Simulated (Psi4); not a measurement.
**UHSE06/aug-cc-pVDZ run of C3H2O+ (SMILES [CH2+][C]=C=O)**

What is the vertical doublet–quartet gap of C3H2O+ at UHSE06/aug-cc-pVDZ? 

The results are computed with Psi4 1.11.

**1. The structure to begin with**

The species is C3H2O+ (6 atoms), typed as a doublet with charge +1. SMILES: `[CH2+][C]=C=O`. The shape is that of a GFN2-xTB optimisation.

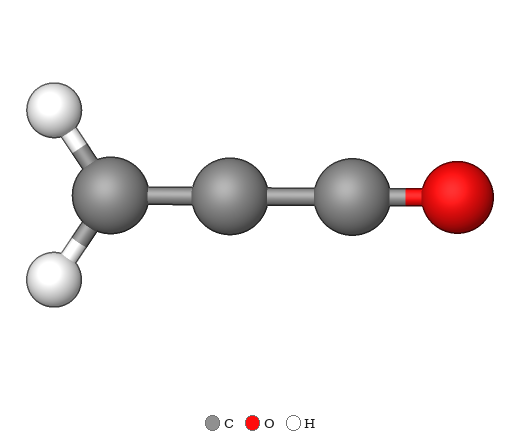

The structure, seen from a chosen angle (carbon grey, oxygen red, hydrogen white).

**2. Energy and gradient at UHSE06/aug-cc-pVDZ**

c3h2o.xyz reads:

```xyz
6
C3H2O
C     -0.300140     0.977400    -0.300850
C      0.059050    -0.199820     0.062550
C      0.430620    -1.405680     0.432960
O      0.751350    -2.442640     0.751450
H      0.269630     1.599230    -1.000250
H     -1.210500     1.471500     0.054140
```

run.py reads:

```python
import psi4

psi4.set_memory('1600 MB')
psi4.set_num_threads(1)
psi4.set_output_file('run.log', False)

with open('c3h2o.xyz') as f:
    atoms = ''.join(f.readlines()[2:])
molecule = psi4.geometry('1 2\n' + atoms + 'symmetry c1\nno_reorient\nno_com')

psi4.set_options({
    'basis': 'aug-cc-pVDZ',
    'reference': 'uks',
    'puream': True,
    'e_convergence': 1e-09,
    'd_convergence': 1e-08,
    'scf_type': 'pk',
    'dft_radial_points': 99,
    'dft_spherical_points': 590,
    'maxiter': 200,
})

energy_value, wavefunction = psi4.gradient("hse06", return_wfn=True)
psi4.oeprop(wavefunction, "DIPOLE", "QUADRUPOLE", "MAYER_INDICES")
print('gradient / Eh bohr^-1')
print(energy_value.np.round(6))
print(f'energy = {wavefunction.energy():.10f} Eh')
```

Run with:

```bash
$ python run.py
```

run.log:

```text
INFO     [psi4.driver.driver:647] Return gradient(): -190.1450187384974
INFO     [psi4.driver.driver:648] [[ 0.00917603 -0.03079539  0.00965901]
 [-0.00540313  0.01768468 -0.00542852]
 [ 0.00338732 -0.01137854  0.00352136]
 [-0.00630127  0.02067605 -0.00637247]
 [-0.00590543  0.00159572  0.00312829]
 [ 0.00504314  0.00222823 -0.00451101]]

    h
    h
    h

    -----------------------------------------------------------------------

    Memory:     1.5 GiB
    Threads:    1
                ecpint, einsums, f̶o̶r̶t̶e̶, gauxc, gcp, g̶d̶m̶a̶, geometric, g̶p̶u̶_̶d̶f̶c̶c̶,
                i̶n̶t̶e̶g̶r̶a̶t̶o̶r̶x̶x̶, i̶p̶i̶, libefp, m̶d̶i̶, m̶p̶2̶d̶, m̶r̶c̶c̶, ooo,
                o̶p̶e̶n̶f̶e̶r̶m̶i̶o̶n̶p̶s̶i̶4̶, pcmsolver, p̶s̶i̶4̶f̶o̶c̶k̶c̶i̶, p̶s̶i̶x̶a̶s̶,
                p̶y̶e̶i̶n̶s̶u̶m̶s̶, r̶e̶s̶p̶, s̶i̶m̶i̶n̶t̶, s̶n̶s̶m̶p̶2̶,
                v̶2̶r̶d̶m̶_̶c̶a̶s̶s̶c̶f̶

[... 169 lines left out ...]
   @UKS iter   1:  -190.00841384481689   -1.55920e-01   4.61645e-03 DIIS/ADIIS
[... 5 lines left out ...]
   @UKS iter   7:  -190.14497894396493   -1.50625e-04   2.52691e-05 DIIS
[... 5 lines left out ...]
   @UKS iter  13:  -190.14501873842502   -4.49177e-10   4.37962e-08 DIIS
[... 13 lines left out ...]
   @S^2 Observed:                7.642134676E-01
[... 51 lines left out ...]
    One-Electron Energy =                -425.8301625896140763
[... 28 lines left out ...]
 Dipole X            :        -11.7274920           11.7297379            0.0022460
[... 126 lines left out ...]
 Dipole Z            :        -11.7761416           11.7795133            0.0033718
[... 55 lines left out ...]
  Beta Contribution:
  Irrep: 1 Size: 6 x 6

                 1                   2                   3                   4                   5

    1     0.00000000000000     0.79348162644771     0.14802669914614     0.08954418489732     0.48400478467243
    2     0.79348162644771     0.00000000000000     0.47296214731937    -0.12771372601736    -0.02092870867083
    3     0.14802669914614     0.47296214731937     0.00000000000000     1.30680885787889     0.00806018015947
    4     0.08954418489732    -0.12771372601736     1.30680885787889     0.00000000000000     0.00801698450039
    5     0.48400478467243    -0.02092870867083     0.00806018015947     0.00801698450039     0.00000000000000
    6     0.48110146542863    -0.01895564177786     0.00856416732530     0.00804908406996    -0.04986801567488

                 6

    1     0.48110146542863
    2    -0.01895564177786
    3     0.00856416732530
    4     0.00804908406996
    5    -0.04986801567488
    6     0.00000000000000

  Atomic Valences:

 #  #
 Irrep: 1
      1:    3.951027727683388
      2:    2.591720600776462
      3:    3.960378881972756
      4:    2.313238494552179
      5:    0.816174910527120
      6:    0.815299694442689
```

On the terminal:

```text
gradient / Eh bohr^-1
[[ 0.009176 -0.030795  0.009659]
 [-0.005403  0.017685 -0.005429]
 [ 0.003387 -0.011379  0.003521]
 [-0.006301  0.020676 -0.006372]
 [-0.005905  0.001596  0.003128]
 [ 0.005043  0.002228 -0.004511]]
energy = -190.1450187385 Eh
```

Run time: 69 s. Hardware: 1 thread of AMD EPYC 9R14 (Zen 4), shared host; peak memory 0.68 GiB.

**3. The quartet at the same level**

input.in reads:

```
memory 1600 MB

molecule m {
  1 4
  C     -0.300140     0.977400    -0.300850
  C      0.059050    -0.199820     0.062550
  C      0.430620    -1.405680     0.432960
  O      0.751350    -2.442640     0.751450
  H      0.269630     1.599230    -1.000250
  H     -1.210500     1.471500     0.054140
  units angstrom
  symmetry c1
  no_reorient
  no_com
}

set basis aug-cc-pVDZ
set reference uks
set puream true
set e_convergence 1e-09
set d_convergence 1e-08
set scf_type pk
set dft_radial_points 99
set dft_spherical_points 590
set maxiter 200

E, wfn = gradient('hse06', return_wfn=True)
oeprop(wfn, 'LOWDIN_CHARGES', 'QUADRUPOLE', 'MAYER_INDICES')
```

Run with:

```bash
$ psi4 -n 1 input.in input.out
```

input.out:

```text
Psi4 1.11 release

gradient() will perform analytic gradient computation.

   => Loading Basis Set <=

    Name: AUG-CC-PVDZ
    Role: ORBITAL
    Keyword: BASIS

         ---------------------------------------------------------
                                   SCF
                              UKS Reference
                        1 Threads,   1525 MiB Core
         ---------------------------------------------------------

  ==> Geometry <==

    Molecular point group: c1
    Full point group: C1

    Geometry (in Angstrom), charge = 1, multiplicity = 4:

[... 147 lines left out ...]
   @UKS iter SAD:  -189.85249433828585   -1.89852e+02   0.00000e+00
[... 4 lines left out ...]
   @UKS iter   5:  -190.01749524461204   -5.37528e-05   3.37558e-04 ADIIS/DIIS
[... 4 lines left out ...]
   @UKS iter  10:  -190.01814925662777   -8.02998e-08   5.54806e-07 DIIS
[... 12 lines left out ...]
   @Spin Contamination Metric:   1.860043452E-02
[... 39 lines left out ...]
    Final Occupation by Irrep:
[... 13 lines left out ...]
    DFT Exchange-Correlation Energy =     -19.4202184335881114
[... 27 lines left out ...]
 Dipole Y            :         38.2131252          -38.2461482           -0.0330230
[... 125 lines left out ...]
 Dipole Z            :        -11.7689219           11.7795133            0.0105914
[... 68 lines left out ...]
                 1                   2                   3                   4                   5

    1     0.00000000000000     0.46242276817282     0.09806444576636     0.05261632966449     0.43056378833310
    2     0.46242276817282     0.00000000000000     0.33321129743042    -0.09408827451419     0.00483670758965
    3     0.09806444576636     0.33321129743042     0.00000000000000     1.38556268498000     0.01410435986417
    4     0.05261632966449    -0.09408827451419     1.38556268498000     0.00000000000000     0.00899343233897
    5     0.43056378833310     0.00483670758965     0.01410435986417     0.00899343233897     0.00000000000000
    6     0.42775561058407     0.00669064722027     0.01464555598668     0.00901776712312    -0.03690279226618

                 6

    1     0.42775561058407
    2     0.00669064722027
    3     0.01464555598668
    4     0.00901776712312
    5    -0.03690279226618
    6     0.00000000000000

  Atomic Valences:

 #  #
 Irrep: 1
      1:    3.266367773247548
      2:    2.050320913644584
      3:    3.826086518733788
      4:    2.212895574703957
      5:    0.825780915443874
      6:    0.824893185068515

    Psi4 run time: 0:01:02.40
```

It took 64 s on 1 thread of AMD EPYC 9R14 (Zen 4), shared host; peak memory 0.69 GiB.

**4. Results**

At UHSE06/aug-cc-pVDZ:

| quantity | value |
| --- | --- |
| doublet: total energy | -190.14502 Eh |
| doublet: HOMO energy (highest over α and β) | -14.54 eV |
| doublet: LUMO energy (lowest over α and β) | -11.50 eV |
| doublet: ⟨S²⟩ | 0.764 |
| doublet: largest force on an atom | 1.725 eV/Å |
| quartet: total energy | -190.01815 Eh |
| quartet: HOMO energy (highest over α and β) | -12.31 eV |
| quartet: ⟨S²⟩ | 3.769 |
| quartet: largest force on an atom | 9.402 eV/Å |
| vertical energy of the quartet above the doublet | 3.452 eV |

At this shape the quartet lies 3.45 eV (80 kcal/mol) above the doublet. The largest force (doublet) is 1.73 eV/Å: the shape isn't a stationary point for this species at this level.
